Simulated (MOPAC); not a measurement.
# CH$_{8}$N$_{2}$O$_{2}$Si: polarizability calculation

CH$_{8}$N$_{2}$O$_{2}$Si, computed with MNDO, closed shell (MOPAC 23.2.5).

The atoms were displaced at random from an optimised geometry.

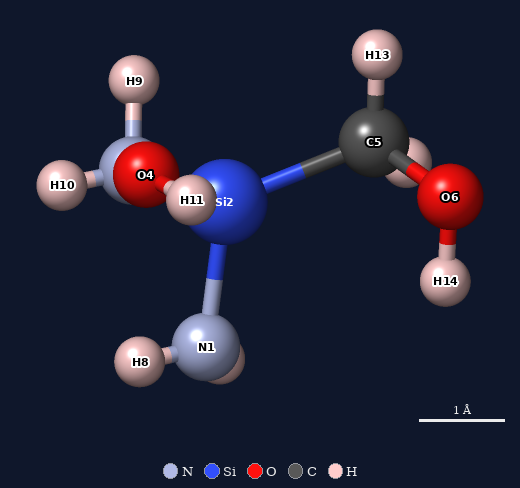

Figure 1. The structure (ball-and-stick view, seen at a tilt; atoms are numbered from 1 in the order of the input). Bond lengths as drawn: C–H 1.06 to 1.12 Å, C–O 1.49 Å, C–Si 1.90 Å, H–N 0.85 to 1.08 Å, H–O 1.03 to 1.08 Å, N–Si 1.69 to 1.73 Å and O–Si 1.61 Å.

Summary

| quantity | value |
| --- | --- |
| outcome | converged |
| heat of formation | −95.97 kcal/mol |
| basis functions | 32 |
| HOMO | −10.47 eV |
| LUMO | 1.20 eV |
| dipole moment | 0.97 D |
| hardware | 1 thread of Arm Neoverse N1, 60 GiB of memory available, shared host |
| peak memory | 0.12 GiB |

MOPAC's energies along a path are heats of formation.

Input (run.mop)
```
POLAR(E=(0.0,0.25,0.5)) 1SCF MNDO AUX(PRECISION=9) THREADS=1
MNDO polarizability
N[Si](N)(O)CO
N     0.000000  0    0.000000  0    0.000000  0   0   0   0
Si    1.733454  1    0.000000  0    0.000000  0   1   0   0
N     1.689412  1   93.151150  1    0.000000  0   2   1   0
O     1.607139  1   99.879030  1 -102.926690  1   2   3   1
C     1.897735  1  119.122310  1  131.437320  1   2   4   3
O     1.486506  1  112.207550  1   70.066570  1   5   2   4
H     1.062679  1  102.637720  1  152.362850  1   1   2   4
H     0.847894  1  116.037990  1  115.734280  1   1   7   2
H     1.076252  1  109.491830  1   82.914720  1   3   2   4
H     0.884119  1  104.415830  1  120.540410  1   3   9   2
H     1.076701  1  107.985700  1  173.781110  1   4   2   3
H     1.121139  1  107.944820  1 -116.015070  1   5   6   2
H     1.063522  1  114.944120  1  114.896650  1   5  12   6
H     1.033880  1  102.135550  1  179.523210  1   6   5  13
```

Launched with:
```bash
mopac run.mop
```

Log
```
MOPAC v23.2.5
MNDO CALCULATION RESULTS

 *  POLAR      - CALCULATE FIRST, SECOND AND THIRD-ORDER POLARIZABILITIES
 *  THREADS=1  - MULTI-THREADING NOT USED
POLAR(E=(0.0,0.25,0.5)) 1SCF MNDO AUX(PRECISION=9) THREADS=1
 MNDO polarizability
 N[Si](N)(O)CO
  ATOM    CHEMICAL      BOND LENGTH      BOND ANGLE     TWIST ANGLE
 NUMBER    SYMBOL       (ANGSTROMS)      (DEGREES)       (DEGREES)
   (I)                     NA:I           NB:NA:I       NC:NB:NA:I       NA    NB    NC
     1       N          0.00000000       0.0000000       0.0000000        0     0     0
     2      Si          1.73345400  *    0.0000000       0.0000000        1     0     0
     3       N          1.68941200  *   93.1511500  *    0.0000000        2     1     0
     4       O          1.60713900  *   99.8790300  * -102.9266900  *     2     3     1
     5       C          1.89773500  *  119.1223100  *  131.4373200  *     2     4     3
     6       O          1.48650600  *  112.2075500  *   70.0665700  *     5     2     4
     7       H          1.06267900  *  102.6377200  *  152.3628500  *     1     2     4
     8       H          0.84789400  *  116.0379900  *  115.7342800  *     1     7     2
     9       H          1.07625200  *  109.4918300  *   82.9147200  *     3     2     4
    10       H          0.88411900  *  104.4158300  *  120.5404100  *     3     9     2
    11       H          1.07670100  *  107.9857000  *  173.7811100  *     4     2     3
    12       H          1.12113900  *  107.9448200  * -116.0150700  *     5     6     2
    13       H          1.06352200  *  114.9441200  *  114.8966500  *     5    12     6
    14       H          1.03388000  *  102.1355500  *  179.5232100  *     6     5    13

          CARTESIAN COORDINATES

    NO.       ATOM           X           Y           Z

     1         N          0.0000      0.0000      0.0000
     2        Si          1.7335      0.0000      0.0000
     3         N          1.8263      1.6869      0.0000
     4         O          2.0720     -0.2948      1.5432
     5         C          2.6470     -0.9741     -1.3483
     6         O          2.2334     -2.4014     -1.3882
     7         H         -0.2325      0.6448     -0.8121
     8         H         -0.2413      0.2666      0.7679
     9         H          2.8538      1.9899     -0.1033
    10         H          1.5695      2.0382      0.7696
    11         H          1.9399     -1.3491      1.7170
    12         H          2.3474     -0.5005     -2.3193
    13         H          3.6956     -1.0244     -1.1785
    14         H          1.2142     -2.3280     -1.5451

           Empirical Formula: C H8 N2 O2 Si  =    14 atoms

      MOLECULAR POINT GROUP   :   C1

      RHF CALCULATION, NO. OF DOUBLY OCCUPIED LEVELS = 19

 -------------------------------------------------------------------------------
 POLAR(E=(0.0,0.25,0.5)) 1SCF MNDO AUX(PRECISION=9) THREADS=1
 MNDO polarizability
 N[Si](N)(O)CO

     1SCF WAS SPECIFIED, SO BFGS WAS NOT USED
     SCF FIELD WAS ACHIEVED

                              MNDO CALCULATION

          FINAL HEAT OF FORMATION =        -95.96921 KCAL/MOL =    -401.53518 KJ/MOL

          COSMO AREA              =        133.62 SQUARE ANGSTROMS
          COSMO VOLUME            =        125.23 CUBIC ANGSTROMS

          IONIZATION POTENTIAL    =         10.467043 EV
          HOMO LUMO ENERGIES (EV) =        -10.467  1.200
          NO. OF FILLED LEVELS    =         19
          MOLECULAR WEIGHT        =        108.1719         POINT GROUP:  C1

          MOLECULAR DIMENSIONS (Angstroms)

            Atom       Atom       Distance
            H    10    O     6     4.98064
            H    12    H    11     4.01038
            H    13    H     7     3.69022

          SCF CALCULATIONS        =          1

          WALL-CLOCK TIME         =      0.020 SECONDS
          COMPUTATION TIME        =      0.016 SECONDS

  ATOM    CHEMICAL      BOND LENGTH      BOND ANGLE     TWIST ANGLE
 NUMBER    SYMBOL       (ANGSTROMS)      (DEGREES)       (DEGREES)
   (I)                     NA:I           NB:NA:I       NC:NB:NA:I       NA    NB    NC
     1       N          0.00000000       0.0000000       0.0000000        0     0     0
     2      Si          1.73345400  *    0.0000000       0.0000000        1     0     0
     3       N          1.68941200  *   93.1511500  *    0.0000000        2     1     0
     4       O          1.60713900  *   99.8790300  * -102.9266900  *     2     3     1
     5       C          1.89773500  *  119.1223100  *  131.4373200  *     2     4     3
     6       O          1.48650600  *  112.2075500  *   70.0665700  *     5     2     4
     7       H          1.06267900  *  102.6377200  *  152.3628500  *     1     2     4
     8       H          0.84789400  *  116.0379900  *  115.7342800  *     1     7     2
     9       H          1.07625200  *  109.4918300  *   82.9147200  *     3     2     4
    10       H          0.88411900  *  104.4158300  *  120.5404100  *     3     9     2
    11       H          1.07670100  *  107.9857000  *  173.7811100  *     4     2     3
    12       H          1.12113900  *  107.9448200  * -116.0150700  *     5     6     2
    13       H          1.06352200  *  114.9441200  *  114.8966500  *     5    12     6
    14       H          1.03388000  *  102.1355500  *  179.5232100  *     6     5    13

                             CARTESIAN COORDINATES

   1    N        0.000000000     0.000000000     0.000000000
   2   Si        1.733454000     0.000000000     0.000000000
   3    N        1.826321351     1.686857599     0.000000000
   4    O        2.071954007    -0.294787638     1.543182996
   5    C        2.646977205    -0.974115096    -1.348322389
   6    O        2.233423506    -2.401380721    -1.388150283
   7    H       -0.232498945     0.644823710    -0.812054974
   8    H       -0.241342037     0.266592438     0.767858534
   9    H        2.853838703     1.989948651    -0.103258281
  10    H        1.569458706     2.038244010     0.769555442
  11    H        1.939869087    -1.349125780     1.716992369
  12    H        2.347410249    -0.500457579    -2.319332611
  13    H        3.695649201    -1.024393214    -1.178504247
  14    H        1.214167968    -2.328036962    -1.545142943

           Empirical Formula: C H8 N2 O2 Si  =    14 atoms

      MOLECULAR POINT GROUP   :   C1

                  EIGENVALUES
 -41.35564 -39.40727 -34.44266 -31.80741 -27.91899 -18.28516 -17.76822 -17.40526
 -17.14058 -15.73085 -15.41415 -15.27795 -14.39057 -13.66866 -13.28490 -12.53520
 -11.09760 -10.92203 -10.46704   1.20018   2.24224   2.85012   3.07635   3.57486
   3.67396   4.32941   4.64820   4.99698   5.18728   5.40268   6.79669   7.44959

              NET ATOMIC CHARGES AND DIPOLE CONTRIBUTIONS

  ATOM NO.   TYPE          CHARGE      No. of ELECS.   s-Pop       p-Pop
    1          N          -0.585753        5.5858     1.59386     3.99189
    2         Si           1.327166        2.6728     0.93216     1.74067
    3          N          -0.576547        5.5765     1.61168     3.96486
    4          O          -0.592326        6.5923     1.83572     4.75660
    5          C          -0.130382        4.1304     1.26701     2.86337
    6          O          -0.310118        6.3101     1.87006     4.44005
    7          H           0.124904        0.8751     0.87510
    8          H           0.111305        0.8887     0.88870
    9          H           0.093574        0.9064     0.90643
   10          H           0.112113        0.8879     0.88789
   11          H           0.203025        0.7970     0.79698
   12          H           0.012605        0.9874     0.98739
   13          H           0.041855        0.9581     0.95814
   14          H           0.168580        0.8314     0.83142
 DIPOLE           X         Y         Z       TOTAL
 POINT-CHG.     0.732    -0.561    -1.141     1.468
 HYBRID         0.104     0.911     0.799     1.216
 SUM            0.837     0.350    -0.343     0.970

          ATOMIC ORBITAL ELECTRON POPULATIONS

     Atom    s        px        py        pz
    1  N   1.59386   1.35263   1.56636   1.07290
    2 Si   0.93216   0.60378   0.58143   0.55547
    3  N   1.61168   1.20956   1.33351   1.42179
    4  O   1.83572   1.92902   1.28282   1.54476
    5  C   1.26701   0.98750   0.84748   1.02839
    6  O   1.87006   1.22098   1.25451   1.96456
    7  H   0.87510
    8  H   0.88870
    9  H   0.90643
   10  H   0.88789
   11  H   0.79698
   12  H   0.98739
   13  H   0.95814
   14  H   0.83142

          MOLECULAR WEIGHT =  108.17

          ROTATIONAL CONSTANTS IN CM(-1)

          A =    0.13747376   B =    0.06352542   C =    0.06331873

           PRINCIPAL MOMENTS OF INERTIA IN UNITS OF 10**(-40)*GRAM-CM**2

          A =      203.6225   B =      440.6544   C =      442.0928

 ROTATION MATRIX FOR ORIENTATION OF MOLECULE:

         0.265123    0.949559   -0.167472
        -0.800967    0.120192   -0.586519
        -0.536806    0.289640    0.792432

          CARTESIAN COORDINATES

    NO.       ATOM         X         Y         Z

     1         N       -0.7759   -1.5730    0.2411
     2        Si       -0.3163    0.0730   -0.0492
     3         N       -1.6428    0.3639   -1.0541
     4         O       -0.8188    0.8060    1.2899
     5         C        1.4299    0.4328   -0.6993
     6         O        2.4848   -0.1429    0.1755
     7         H       -0.9181   -1.9515   -0.7416
     8         H       -1.4656   -1.5477    0.7337
     9         H       -1.5577    1.3461   -1.4858
    10         H       -2.4055    0.3852   -0.6074
    11         H       -0.1027    0.6042    2.0681
    12         H        1.4924   -0.0759   -1.6964
    13         H        1.6571    1.4718   -0.7108
    14         H        2.2401   -1.1474    0.1788

 ENERGY OF "REORIENTED" SYSTEM WITHOUT FIELD:      -95.9692118916

  NFREQ=  3  IWFLB=  0  IBET=  1  IGAM=  1
  ATOL= 0.10000D-02  BTOL= 0.10000D-02    MAXITU=  500    MAXITA=  150

 CALCULATION OF STATIC FIELD QUANTITIES

 +++++ ALPHA AT       0.00000 EV.

                           COMPONENTS OF ALPHA

                     *X           *Y           *Z
           *=X:      46.1901       3.7287       3.1883
           *=Y:       0.5576      45.4907       1.1556
           *=Z:       2.6814       0.2439      46.2944

  ISOTROPIC AVERAGE ALPHA =      45.99174 A.U. =      6.81527 ANG.**3

 +++++ BETA (SECOND HARMONIC GENERATION) AT       0.00000 EV.

                              COMPONENTS OF BETA
            *XX         *XY         *YY         *XZ         *YZ         *ZZ
   *=X    24.11859     0.51466   -14.82588   -19.01987    -4.53843   -27.79678
   *=Y    -2.20661    -8.06589   -37.07320    -4.65225    27.71287    22.17481
   *=Z   -14.99412    -5.06271    29.15493   -22.95874    17.85907    20.41660

 AVERAGE BETAX(SHG) VALUE AT   0.00000 EV =         -6.4632 a.u. = -0.558385E-31 ESU
 AVERAGE BETAY(SHG) VALUE AT   0.00000 EV =        -10.9008 a.u. = -0.941765E-31 ESU
 AVERAGE BETAZ(SHG) VALUE AT   0.00000 EV =         18.5593 a.u. =  0.160342E-30 ESU

 AVERAGE BETA (SHG) VALUE AT   0.00000 EV =         22.4733 a.u. =  0.194156E-30 ESU
   (1 a.u. = 8.639418X10-33 esu)

 +++++ ALPHA AT       0.00000 EV.

                           COMPONENTS OF ALPHA

                     *X           *Y           *Z
           *=X:      46.4824       4.1157       3.4128
           *=Y:       1.0318      45.5679       1.1819
           *=Z:       2.1484       0.2163      46.3032

  ISOTROPIC AVERAGE ALPHA =      46.11783 A.U. =      6.83396 ANG.**3

 GAMMA (THIRD HARMONIC GENERATION) AT    0.00000 EV.

 GAMMA(X,X,X,X) =          2644.21723
 GAMMA(Y,Y,Y,Y) =          1682.09062
 GAMMA(Z,Z,Z,Z) =          1844.65063
 GAMMA(X,X,Y,Y) =           283.50856
 GAMMA(X,X,Z,Z) =           731.54719
 GAMMA(Y,Y,X,X) =           515.94529
 GAMMA(Y,Y,Z,Z) =           435.22336
 GAMMA(Z,Z,X,X) =           843.49784
 GAMMA(Z,Z,Y,Y) =           477.98393

 AVERAGE GAMMA VALUE AT    0.00000 =          1891.73293 a.u. =          952.80961 ESU (X10-39)

 CALCULATION FOR A FREQUENCY OF    0.25000 EV  =       0.00919 A.U.
                  WAVELENGTH OF    4959.37 NM  =    2016.38525 CM(-1)

 +++++ ALPHA AT       0.25000 EV.

                           COMPONENTS OF ALPHA

                     *X           *Y           *Z
           *=X:      46.3399       3.6014       3.0391
           *=Y:       2.1891      45.7624       1.3147
           *=Z:       1.5039      -0.1643      46.2230

  ISOTROPIC AVERAGE ALPHA =      46.10845 A.U. =      6.83257 ANG.**3

 +++++ BETA (SECOND HARMONIC GENERATION) AT       0.25000 EV.

                              COMPONENTS OF BETA
            *XX         *XY         *YY         *XZ         *YZ         *ZZ
   *=X    -1.03833    -6.20060   -14.38349   -13.19835    -4.14519   -28.35648
   *=Y     5.74099   -14.08208   -42.76690    -5.71445    26.95532    23.18132
   *=Z     0.26289    -1.80638    31.81343   -40.87899    13.64942    17.09948

 AVERAGE BETAX(SHG) VALUE AT   0.25000 EV =        -31.1554 a.u. = -0.269165E-30 ESU
 AVERAGE BETAY(SHG) VALUE AT   0.25000 EV =        -16.8961 a.u. = -0.145973E-30 ESU
 AVERAGE BETAZ(SHG) VALUE AT   0.25000 EV =         22.1777 a.u. =  0.191603E-30 ESU

 AVERAGE BETA (SHG) VALUE AT   0.25000 EV =         41.8090 a.u. =  0.361205E-30 ESU
   (1 a.u. = 8.639418X10-33 esu)

 +++++ ALPHA AT       0.75000 EV.

                           COMPONENTS OF ALPHA

                     *X           *Y           *Z
           *=X:      46.5929       4.3789       3.5746
           *=Y:       0.9827      45.6196       1.1003
           *=Z:       2.1689       0.2052      46.4066

  ISOTROPIC AVERAGE ALPHA =      46.20639 A.U. =      6.84708 ANG.**3

 GAMMA (THIRD HARMONIC GENERATION) AT    0.25000 EV.

 GAMMA(X,X,X,X) =          1060.59385
 GAMMA(Y,Y,Y,Y) =          1664.51960
 GAMMA(Z,Z,Z,Z) =          1908.33779
 GAMMA(X,X,Y,Y) =            73.16057
 GAMMA(X,X,Z,Z) =           897.59516
 GAMMA(Y,Y,X,X) =           294.32597
 GAMMA(Y,Y,Z,Z) =           429.15262
 GAMMA(Z,Z,X,X) =          1422.75513
 GAMMA(Z,Z,Y,Y) =           451.45239

 AVERAGE GAMMA VALUE AT    0.25000 =          1640.37862 a.u. =          826.20992 ESU (X10-39)

 CALCULATION FOR A FREQUENCY OF    0.50000 EV  =       0.01837 A.U.
                  WAVELENGTH OF    2479.68 NM  =    4032.77050 CM(-1)

 +++++ ALPHA AT       0.50000 EV.

                           COMPONENTS OF ALPHA

                     *X           *Y           *Z
           *=X:      46.3489       3.6468       3.0609
           *=Y:       2.1796      45.7787       1.2863
           *=Z:       1.4777      -0.1710      46.2583

  ISOTROPIC AVERAGE ALPHA =      46.12865 A.U. =      6.83556 ANG.**3

 +++++ BETA (SECOND HARMONIC GENERATION) AT       0.50000 EV.

                              COMPONENTS OF BETA
            *XX         *XY         *YY         *XZ         *YZ         *ZZ
   *=X    -2.21340    -6.80051   -14.37846   -13.17115    -4.29809   -28.37200
   *=Y     6.33979   -13.30653   -42.51578    -5.84725    27.03046    23.24502
   *=Z     0.25409    -2.43052    31.70510   -41.07231    13.17717    16.92671

 AVERAGE BETAX(SHG) VALUE AT   0.50000 EV =        -31.6297 a.u. = -0.273262E-30 ESU
 AVERAGE BETAY(SHG) VALUE AT   0.50000 EV =        -17.0418 a.u. = -0.147232E-30 ESU
 AVERAGE BETAZ(SHG) VALUE AT   0.50000 EV =         22.0916 a.u. =  0.190858E-30 ESU

 AVERAGE BETA (SHG) VALUE AT   0.50000 EV =         42.1770 a.u. =  0.364385E-30 ESU
   (1 a.u. = 8.639418X10-33 esu)

 +++++ ALPHA AT       1.50000 EV.

                           COMPONENTS OF ALPHA

                     *X           *Y           *Z
           *=X:      46.7732       4.7460       3.8167
           *=Y:       0.9917      45.7351       1.0640
           *=Z:       2.1598       0.1783      46.5660

  ISOTROPIC AVERAGE ALPHA =      46.35812 A.U. =      6.86956 ANG.**3

 GAMMA (THIRD HARMONIC GENERATION) AT    0.50000 EV.

 GAMMA(X,X,X,X) =          1119.22382
 GAMMA(Y,Y,Y,Y) =          1698.99657
 GAMMA(Z,Z,Z,Z) =          1962.65119
 GAMMA(X,X,Y,Y) =            89.45642
 GAMMA(X,X,Z,Z) =           932.71324
 GAMMA(Y,Y,X,X) =           289.76410
 GAMMA(Y,Y,Z,Z) =           442.88382
 GAMMA(Z,Z,X,X) =          1467.72554
 GAMMA(Z,Z,Y,Y) =           466.49170

 AVERAGE GAMMA VALUE AT    0.50000 =          1693.98128 a.u. =          853.20799 ESU (X10-39)

 *                    *
 * JOB ENDED NORMALLY *
 *                    *

 TOTAL JOB TIME:             0.11 SECONDS

 == MOPAC DONE ==
```

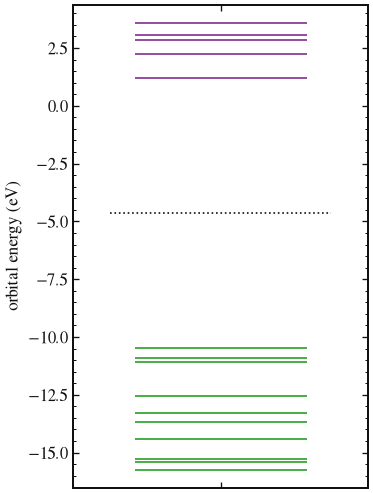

Figure 2. Orbital energies near the frontier; the dotted line parts filled from empty levels, and levels within 0.02 eV of each other stand side by side. Highest filled −10.47 eV, lowest empty 1.20 eV, 11.67 eV apart.
